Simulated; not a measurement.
**C2H5Al: single-point calculation**

The run: single-point calculation of C2H5Al. Method and program: PBE/def2-TZVP, RKS.

The geometry was optimised with PBE0/def2-SVP.

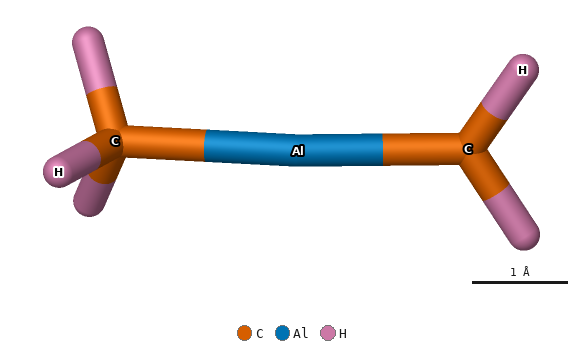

*The structure as given in the input (stick view, seen at a tilt). Sticks mark near contacts.*

Bond lengths as drawn: Al–C 1.79 to 1.95 Å and C–H 1.10 Å.

## The input
```yaml
basis:
  gaussian: {orbitals: def2-TZVP}
crystal:
  periodic: [false, false, false]
  atoms:
    - {symbol: C, position_ang: [-0.899708, 1.206691, -1.062593]}
    - {symbol: Al, position_ang: [0.032990, 0.147859, 0.278898]}
    - {symbol: C, position_ang: [0.909708, -1.053363, 1.273959]}
    - {symbol: H, position_ang: [-1.793549, 0.666916, -1.415923]}
    - {symbol: H, position_ang: [-0.248823, 1.364700, -1.938165]}
    - {symbol: H, position_ang: [-1.216181, 2.190352, -0.685434]}
    - {symbol: H, position_ang: [0.393098, -1.720928, 1.974220]}
    - {symbol: H, position_ang: [1.995765, -1.010327, 1.420538]}
hamiltonian: {xc: {name: PBE}}
```

Run on 1 thread of Arm Neoverse V1, 24 GiB of memory available, shared host.

Launched with:
```bash
dft run job.yaml --threads 1 --pin off --max-ram 3480MiB --events-out events.jsonl --progress --plain --runs-dir runs
```

## Output
```
Functional definition: PBE
  name "PBE"
  parameter kappa = 0.804
  parameter beta = 0.06672455060314922
  exchange = pbe_x(kappa = kappa, mu = beta*pi^2/3)
  correlation = pbe_c(beta = beta)
839 factors; their error is unknown
mean field evaluation 1: about -8720.0936 eV, gradient 9.9e1 eV
mean field evaluation 2: about -8642.9229 eV, gradient 1.4e2 eV
mean field evaluation 4: about -8741.4200 eV, gradient 3.6e1 eV
mean field evaluation 8: about -8744.6031 eV, gradient 2.3e-1 eV
mean field evaluation 16: about -8744.5841 eV, gradient 5.6e-4 eV
mean field -8744.58412248 eV, -321.3575392093 hartree, gradient 4.9e-5 eV, S^2 0.000000; 0 other end points of the search recorded, 0 dependent functions left out
reference -8744.58416319 eV, -321.3575407050 hartree; 15, 15 occupied and 114, 114 virtual orbitals, 839 factors
Total energy: -8744.58416319 eV, -321.3575407050 hartree
```

## Summary

- outcome: converged
- total energy: −321.357541 hartree
- basis functions: 129
- SCF solution under orbital rotations: stable
- wall time: 2.2 s
- peak memory: 0.12 GiB
